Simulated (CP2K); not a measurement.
# C2H10BN (SMILES [BH3-][NH+](C)C) at AM1

What is the energy difference between two shapes of C2H10BN at AM1? 

Program for the calculation: CP2K 2026.2.

6 further runs of the same task are left out: 1 that didn't finish, 5 set aside as unsound or not needed.

### Step 1. The structure to begin with

C2H10BN: 14 atoms, total charge 0, spin state singlet. As SMILES, `[BH3-][NH+](C)C`. Geometry: relaxed at PBE0-D4/def2-TZVP.

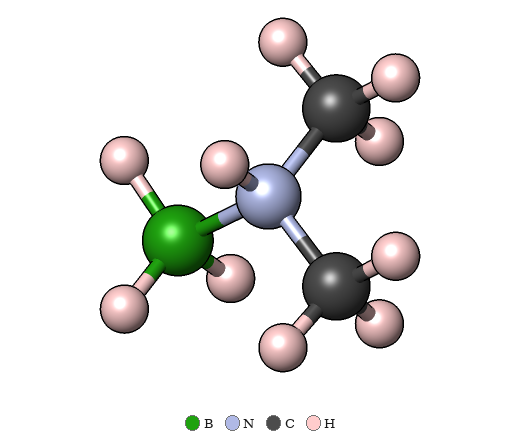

Viewed from a chosen angle; boron green, nitrogen light blue, carbon dark grey, hydrogen pink.

### Step 2. Energy and forces at AM1

File molecule.xyz:

```xyz
14

B     -0.849000     0.448100    -1.167700
N      0.347700    -0.008700    -0.168600
C      0.512500     0.931800     0.946700
C      0.158000    -1.382800     0.312700
H     -0.854100    -0.365400    -2.069200
H     -1.859600     0.417600    -0.492600
H     -0.558700     1.567200    -1.539400
H      1.195800     0.014700    -0.728300
H      0.694400     1.926000     0.543400
H     -0.419000     0.951900     1.511600
H      1.335600     0.630000     1.599600
H     -0.782200    -1.421100     0.862100
H      0.980500    -1.690400     0.963700
H      0.085100    -2.048200    -0.545200
```

File molecule.inp:

```
&GLOBAL
   PROJECT_NAME molecule
   RUN_TYPE ENERGY_FORCE
   PRINT_LEVEL MEDIUM
&END GLOBAL
&FORCE_EVAL
   METHOD QUICKSTEP
   &DFT
      &QS
         METHOD AM1
         EPS_DEFAULT 1.0E-10
         &SE
            &COULOMB
               CUTOFF [angstrom] 50
               RC_RANGE [angstrom] 0
            &END COULOMB
            &EXCHANGE
               CUTOFF [angstrom] 50
               RC_RANGE [angstrom] 0
            &END EXCHANGE
         &END SE
      &END QS
      &POISSON
         PERIODIC NONE
         POISSON_SOLVER ANALYTIC
      &END POISSON
      &SCF
         SCF_GUESS ATOMIC
         EPS_SCF 1.0E-07
         MAX_SCF 40
         &OT
            MINIMIZER DIIS
            PRECONDITIONER FULL_ALL
         &END OT
         &OUTER_SCF
            EPS_SCF 1.0E-07
            MAX_SCF 5
         &END OUTER_SCF
      &END SCF
      &PRINT
         &MOMENTS
            PERIODIC F
            REFERENCE COM
            MAX_MOMENT 1
         &END MOMENTS
         &MO_CUBES
            NLUMO 1
            NHOMO -1
            WRITE_CUBE F
         &END MO_CUBES
         &HIRSHFELD OFF
         &END HIRSHFELD
      &END PRINT
   &END DFT
   &SUBSYS
      &CELL
         ABC 11.2 12 11.7
         PERIODIC NONE
      &END CELL
      &TOPOLOGY
         COORD_FILE_NAME molecule.xyz
         COORD_FILE_FORMAT XYZ
         &CENTER_COORDINATES
         &END CENTER_COORDINATES
      &END TOPOLOGY
   &END SUBSYS
   &PRINT
      &FORCES ON
      &END FORCES
   &END PRINT
&END FORCE_EVAL
```

Started as:

```console
OMP_NUM_THREADS=1 cp2k.psmp -i molecule.inp > molecule.out 2>&1
```

The log of the run:

```text
CP2K| version string:                                       CP2K version 2026.2
[...]
 GLOBAL| Method name                                                        CP2K
[...]
 GLOBAL| Run type                                                   ENERGY_FORCE
[...]
                             - Atoms:                                         14
[...]
                             - Spherical basis functions:                     26
[...]
 Number of electrons:                                                         26
[...]
     1 OT DIIS     0.15E+00    0.0     0.32571864       -18.8103251335 -1.88E+01
[...]
     8 OT DIIS     0.15E+00    0.0     0.00000009       -24.6240012875 -1.33E-11
  *** SCF run converged in     8 steps ***
  Core-core repulsion energy [eV]:                           1873.38560788562472
  Core Hamiltonian energy [eV]:                             -1003.47476364274860
  Two-electron integral energy [eV]:                        -3079.92799072216712
  Electronic energy [eV]:                                   -2543.43875900383227
  Total energy [eV]:                                         -670.05315111820755
  Atomic reference energy [eV]:                               669.92006404327265
  Heat of formation [kcal/mol]:                                -3.06906110050701
[...]
 SE_DIPOLE| Moment [Debye]         -3.95055825       1.60161806      -3.63816096
 SE_DIPOLE| Derivative [a.u.]       0.00000000       0.00000000       0.00000000
 *** WARNING in qs_scf_post_se.F:140 :: Printing of MO cube files not ***
 *** implemented for Semi-Empirical method.                           ***
 ENERGY| Total FORCE_EVAL ( QS ) energy [hartree]            -24.624001287489790
 FORCES| Atomic forces [hartree/bohr]
 FORCES|   Atom     x               y               z               |f|
 FORCES|      1 -5.87987117E-03  1.37961399E-03 -1.44278650E-03   6.20949697E-03
 FORCES|      2  6.85820287E-03  7.36284955E-04 -6.72321679E-03   9.63217037E-03
 FORCES|      3 -3.71082420E-03 -1.34528925E-02 -1.25859615E-02   1.87924709E-02
 FORCES|      4  1.16552849E-03  1.84088128E-02 -3.82202419E-03   1.88374816E-02
 FORCES|      5  2.58844422E-03  1.53466327E-03  4.88185863E-03   5.73478670E-03
 FORCES|      6  5.10809842E-03 -2.06690294E-04 -2.11497041E-03   5.53249403E-03
 FORCES|      7  1.66342481E-03 -4.48988781E-03  3.26924065E-03   5.79775897E-03
 FORCES|      8 -3.13331041E-03  1.19081262E-03 -2.59147914E-03   4.23691314E-03
 FORCES|      9  5.02244242E-03  2.21017757E-02 -9.29641069E-03   2.44976870E-02
 FORCES|     10 -1.99200284E-02  8.50034381E-04  1.36326515E-02   2.41532457E-02
 FORCES|     11  1.56060746E-02 -5.63908345E-03  1.16962114E-02   2.03014824E-02
 FORCES|     12 -2.03228392E-02 -1.93870293E-03  1.28623588E-02   2.41291657E-02
 FORCES|     13  1.56088866E-02 -5.55686191E-03  1.16898294E-02   2.02772820E-02
[...]
```

Run time: 1.2 s. Hardware: 1 thread of Intel Xeon 6975P-C (Granite Rapids), shared host; peak memory 0.19 GiB.

### Step 3. The distorted shape, same level

File molecule.xyz:

```xyz
14

B     -0.841458     0.468976    -1.107083
N      0.353593     0.028247    -0.123393
C      0.529181     0.965707     0.957147
C      0.199430    -1.406899     0.336834
H     -0.812141    -0.361813    -2.194732
H     -1.848850     0.422127    -0.519776
H     -0.586092     1.533386    -1.516686
H      1.204239     0.062483    -0.785214
H      0.754366     2.031943     0.553945
H     -0.391410     0.973180     1.453747
H      1.383643     0.540823     1.560799
H     -0.765497    -1.403074     0.901794
H      0.961012    -1.643158     0.941680
H      0.022670    -2.013671    -0.516063
```

File qs.inp:

```
&GLOBAL
 PROJECT_NAME qs
 RUN_TYPE ENERGY_FORCE
 PRINT_LEVEL MEDIUM
&END GLOBAL

&FORCE_EVAL
 METHOD QUICKSTEP
 &DFT
  CHARGE 0
  MULTIPLICITY 1
  &QS
   METHOD AM1
   EPS_DEFAULT 1.0E-10
   &SE
    &COULOMB
     CUTOFF [angstrom] 50
     RC_RANGE [angstrom] 0
    &END COULOMB
    &EXCHANGE
     CUTOFF [angstrom] 50
     RC_RANGE [angstrom] 0
    &END EXCHANGE
   &END SE
  &END QS
  &POISSON
   PERIODIC NONE
   POISSON_SOLVER ANALYTIC
  &END POISSON
  &SCF
   SCF_GUESS ATOMIC
   EPS_SCF 1.0E-07
   MAX_SCF 40
   &OT ON
    MINIMIZER DIIS
    PRECONDITIONER FULL_ALL
   &END OT
   &OUTER_SCF
    EPS_SCF 1.0E-07
    MAX_SCF 5
   &END OUTER_SCF
  &END SCF
  &PRINT
   &MOMENTS
    PERIODIC F
    REFERENCE COM
    MAX_MOMENT 1
   &END MOMENTS
   &MO_CUBES
    NLUMO 1
    NHOMO -1
    WRITE_CUBE F
   &END MO_CUBES
   &HIRSHFELD OFF
   &END HIRSHFELD
  &END PRINT
 &END DFT
 &SUBSYS
  &CELL
   ABC [angstrom] 11.2 12 11.8
   PERIODIC NONE
  &END CELL
  &TOPOLOGY
   COORD_FILE_NAME molecule.xyz
   COORD_FILE_FORMAT XYZ
   &CENTER_COORDINATES
   &END CENTER_COORDINATES
  &END TOPOLOGY
 &END SUBSYS
 &PRINT
  &FORCES ON
  &END FORCES
 &END PRINT
&END FORCE_EVAL
```

Started as:

```console
OMP_NUM_THREADS=1 cp2k.psmp -i qs.inp -o qs.out
```

The log of the run:

```text
CP2K| version string:                                       CP2K version 2026.2
[...]
 GLOBAL| Method name                                                        CP2K
[...]
 GLOBAL| Run type                                                   ENERGY_FORCE
[...]
                             - Atoms:                                         14
[...]
                             - Spherical basis functions:                     26
[...]
 Number of electrons:                                                         26
[...]
     1 OT DIIS     0.15E+00    0.0     0.32913843       -18.7943879491 -1.88E+01
[...]
     9 OT DIIS     0.15E+00    0.0     0.00000002       -24.5854452450 -1.09E-12
  *** SCF run converged in     9 steps ***
  Core-core repulsion energy [eV]:                           1868.00746723433372
  Core Hamiltonian energy [eV]:                             -1003.00068183686471
  Two-electron integral energy [eV]:                        -3068.02154648934447
  Electronic energy [eV]:                                   -2537.01145508153695
  Total energy [eV]:                                         -669.00398784720323
  Atomic reference energy [eV]:                               669.92006404327265
  Heat of formation [kcal/mol]:                                21.12522061086823
[...]
 SE_DIPOLE| Moment [Debye]         -4.00832544       1.42047544      -3.96474055
 SE_DIPOLE| Derivative [a.u.]       0.00000000       0.00000000       0.00000000
 *** WARNING in qs_scf_post_se.F:140 :: Printing of MO cube files not ***
 *** implemented for Semi-Empirical method.                           ***
 ENERGY| Total FORCE_EVAL ( QS ) energy [hartree]            -24.585445245042727
 FORCES| Atomic forces [hartree/bohr]
 FORCES|   Atom     x               y               z               |f|
 FORCES|      1  1.39928135E-02 -6.19335399E-02 -6.75713789E-02   9.27224538E-02
 FORCES|      2  2.59747203E-02 -3.30092692E-02 -6.40696063E-02   7.66107851E-02
 FORCES|      3  5.01585726E-02  9.51327336E-03 -1.97573337E-02   5.47424608E-02
 FORCES|      4 -7.01765561E-02  8.61975517E-02 -2.67038499E-02   1.14314752E-01
 FORCES|      5  1.69021114E-03  3.84107559E-02  6.47371565E-02   7.52937076E-02
 FORCES|      6 -2.11513263E-02 -5.29818016E-03  1.55219085E-02   2.67652566E-02
 FORCES|      7  1.05996896E-02  2.66261239E-02 -4.39187418E-03   2.89929725E-02
 FORCES|      8 -3.15974806E-02 -9.54008569E-04  2.55154561E-02   4.06244928E-02
 FORCES|      9 -1.32253937E-03 -2.18829069E-02  7.08147072E-03   2.30381847E-02
 FORCES|     10 -4.43515193E-02  7.27527683E-03  3.69088293E-02   5.81571027E-02
 FORCES|     11 -1.94589925E-03  1.33978416E-02  7.81957496E-03   1.56343991E-02
 FORCES|     12 -7.25597648E-03 -3.58854346E-03  8.12251035E-03   1.14674327E-02
 FORCES|     13  7.39188454E-02 -2.89141670E-02  5.26752925E-02   9.52612786E-02
[...]
```

It took 1.2 s on 1 thread of Intel Xeon 6975P-C (Granite Rapids), shared host; peak memory 0.19 GiB.

### Step 4. Outcome

At AM1:

| quantity | value |
| --- | --- |
| first shape: total energy | -24.62400 Eh |
| first shape: dipole moment | 5.60 D |
| first shape: heat of formation at this unrelaxed shape | -3.1 kcal/mol |
| first shape: largest force on an atom | 1.261 eV/Å |
| distorted shape: total energy | -24.58545 Eh |
| distorted shape: dipole moment | 5.81 D |
| distorted shape: heat of formation at this unrelaxed shape | 21.1 kcal/mol |
| distorted shape: largest force on an atom | 5.878 eV/Å |
| energy change with the atoms displaced | 1.049 eV |

With the atoms displaced the energy rises by 1.05 eV (24 kcal/mol). The first shape isn't relaxed at this level, so the change isn't measured from a minimum. The largest force (first shape) is 1.26 eV/Å: the shape isn't a stationary point for this species at this level.
